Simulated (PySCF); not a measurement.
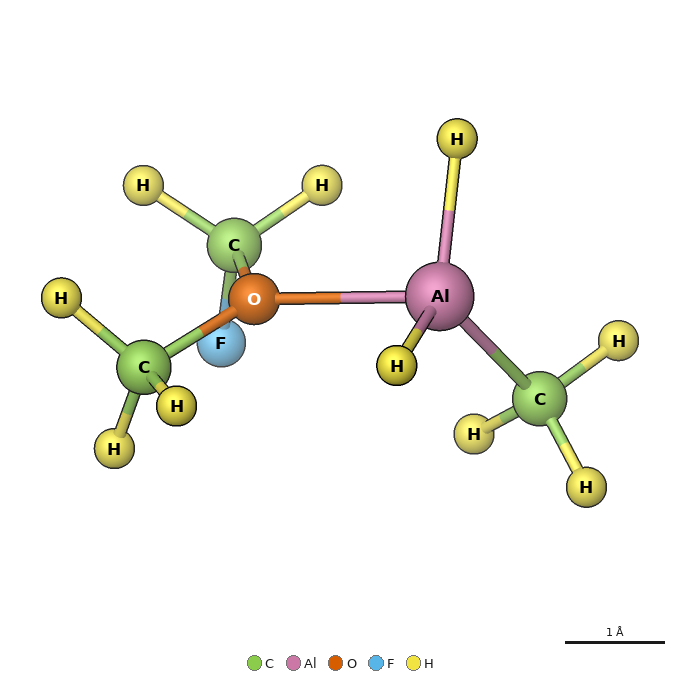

Depth is shown by fading: the farther an atom, the more it takes the colour of the background. The computed structure is the end point of a PBE0-D3(BJ)/def2-SVP optimisation. No frequency run is at hand to confirm it as a minimum. Masses are those of the most abundant isotopes; constants are for the rigid equilibrium geometry.

Question: What kind of rotor is it, and what are its rotational constants in cm⁻¹?

Answer: An asymmetric top (C1): A = 0.115, B = 0.0620, C = 0.0480 cm⁻¹. Ray's parameter κ is −0.58, nearer the prolate limit.

The PBE0-D3(BJ)/def2-SVP geometry optimisation behind this (16 atoms in its input) took 53 s on one thread (processor not recorded).
